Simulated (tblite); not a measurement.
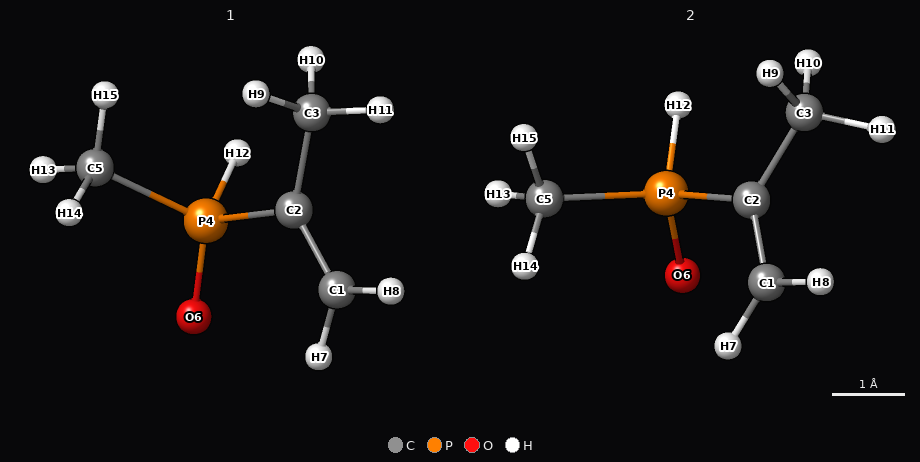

Two geometries of C₄H₉OP, drawn at one scale. One is the start of a relaxation, the other its converged end. Style: ball-and-stick. Shown at a tilt.

Computed with GFN2-xTB geometry optimisation, gas phase (tblite 0.8.0). 

### Which of the two is the end point?

Structure 1 is the relaxed one. The largest moves after the best rigid fit, 0.88 Å, are those of H7 and H15. Largest moves by element: H 0.88 Å, O 0.80 Å, C 0.53 Å, P 0.39 Å. Among the contacts that change: P4–O6 1.537 → 1.463 Å, C3–H11 1.138 → 1.088 Å, P4–C5 1.789 → 1.828 Å, C5–H13 1.127 → 1.089 Å. Bond angles that change, for instance: C2–P4–C5 114.1° → 106.9°, P4–C5–H14 114.3° → 107.8°, C2–P4–H12 109.0° → 102.6°. Among other motions, groups turn about C2–P4 by about 45°. After 168 geometry steps the energy has fallen by 0.558 eV.

Cost: the GFN2-xTB geometry optimisation behind this (15 atoms in its input) needed 0.68 s (wall time) on one thread of Arm Neoverse V2, with a peak memory of 0.18 GiB. The host was shared with other jobs.
